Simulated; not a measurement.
Atomic calculation for C⁵⁺

- system: C⁵⁺ (Z = 6, 1 electron) in the configuration 1s1 (high spin).
- method: non-relativistic Kohn-Sham, exchange-only LDA, spin-polarised, spherical densities, point nucleus (the in-house radial solver)

**Input file**
```
Z 6
configuration 1s1
relativity non-relativistic
functional lda,
spin polarised
nucleus point
```

Energies in input and log are in hartree, lengths in bohr.

Hardware: 1 CPU thread, shared host.

**The program's output**
```
1s      1   1.0000         -16.40849985
Etot -17.73472064055023
Ekin 17.734720639788666
Encl -35.73321721157078
Eh 1.857443223719076
Exc -1.5936672924871909
err 1.3762150950972723e-09
it 11
```

**Slater integrals of the outer shells (hartree)**

```
 integral   value
F0(1s,1s)  3.7149
```

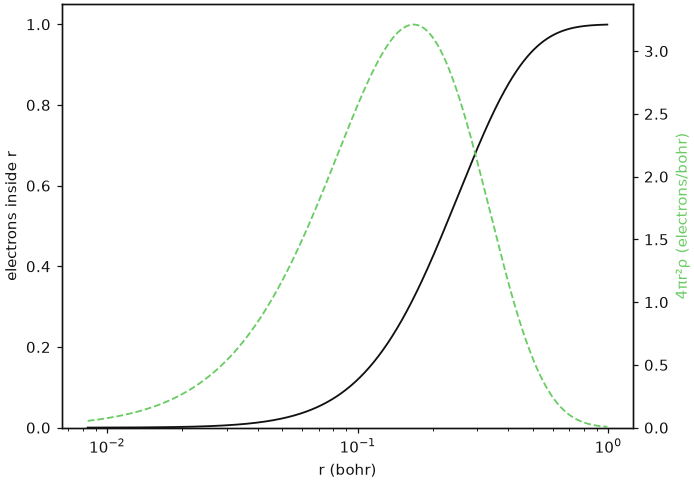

Figure 1. The number of electrons inside radius r (solid) and the radial density 4πr²ρ (dashed). The count levels off at 1 electrons. Half of them lie within 0.225 bohr, 90 % within 0.449 bohr and 99 % within 0.712 bohr. The radial density has a single maximum, so no shell boundary shows.

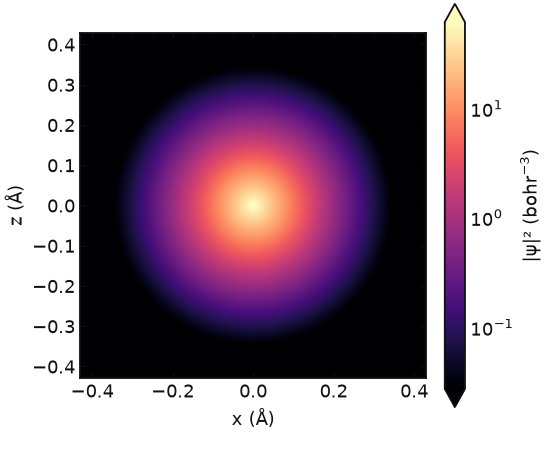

Figure 2. The 1s orbital of up spin. In the xz plane through the nucleus, the colour gives |ψ|² on a logarithmic scale. (1 bohr = 0.529 Å.) The radial function comes from the spherical calculation and is multiplied by a real spherical harmonic; the overall sign is chosen so that the largest lobe of P(r) is positive. It has no angular node and no radial node. The maximum of P² lies at 0.167 bohr, ⟨r⟩ = 0.253 bohr, 90 % of the charge lies within 0.448 bohr, and the eigenvalue is −446.5 eV, with 1 electron in the shell for this spin.

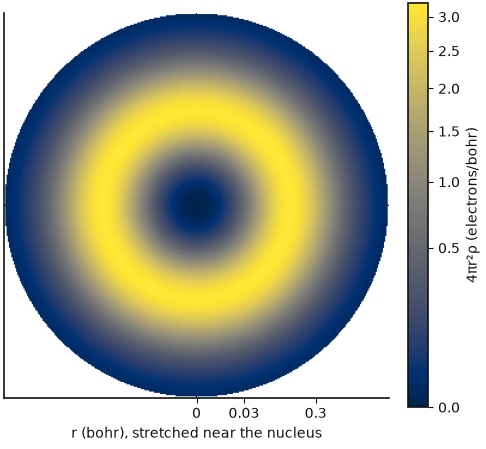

Figure 3. The radial density 4πr²ρ as a disc about the nucleus, with the radius drawn as r to the power 0.4. There is one bright ring, at r = 0.167 bohr.

**Key numbers**

```tsv
quantity	value
outcome	converged
total energy	−17.734721 hartree
kinetic energy	17.734721 hartree
electron–nucleus energy	−35.733217 hartree
Hartree energy	1.857443 hartree
exchange–correlation energy	−1.593667 hartree
radius at density 0.001 e/bohr³	0.94 bohr
SCF iterations	11
```

The run behind this took 0.07 s of wall time on one thread (processor not recorded).
